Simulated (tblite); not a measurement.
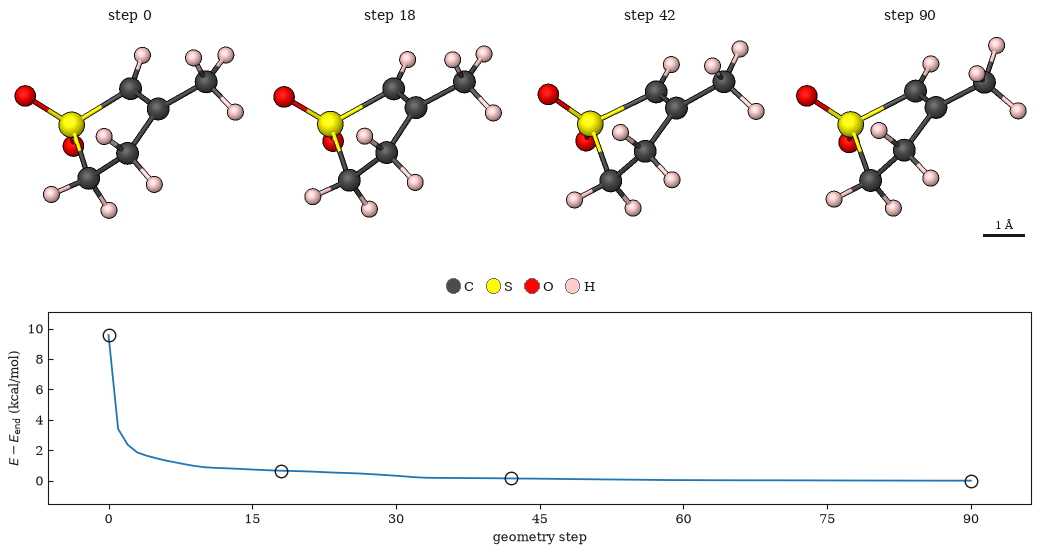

Frames of a relaxation of C₅H₈O₂S (charge +1, multiplicity 2), marked on the history of the run. A ball-and-stick model, seen from a free direction.

Computed with GFN2-xTB geometry optimisation, gas phase in tblite 0.8.0. 

Question: What happens along the run?

Answer: Over 90 geometry steps the energy falls by 9.58 kcal/mol. An H atom moves most after the best rigid fit: 0.44 Å. Largest moves by element: H 0.44 Å, C 0.14 Å, O 0.14 Å, S 0.03 Å. Among the contacts that change: C–C 1.417 → 1.331 Å, C–S 1.742 → 1.825 Å, C–S 1.800 → 1.881 Å, C–C 1.539 → 1.503 Å. Bond angles that change, for instance: S–C–C 106.2° → 101.3°, C–C–H 127.2° → 131.6°, S–C–H 107.5° → 103.4°. Groups turn about C–C by about 30°. Cost: 0.62 s on 1 thread of Arm Neoverse V1 (shared host). From step 0 to 18: an H atom moves most (0.18 Å), energy −8.92 kcal/mol. From step 18 to 42: O and H atoms move most (0.19 Å), energy −0.51 kcal/mol. From step 42 to 90: an H atom moves most (0.23 Å), energy −0.15 kcal/mol.
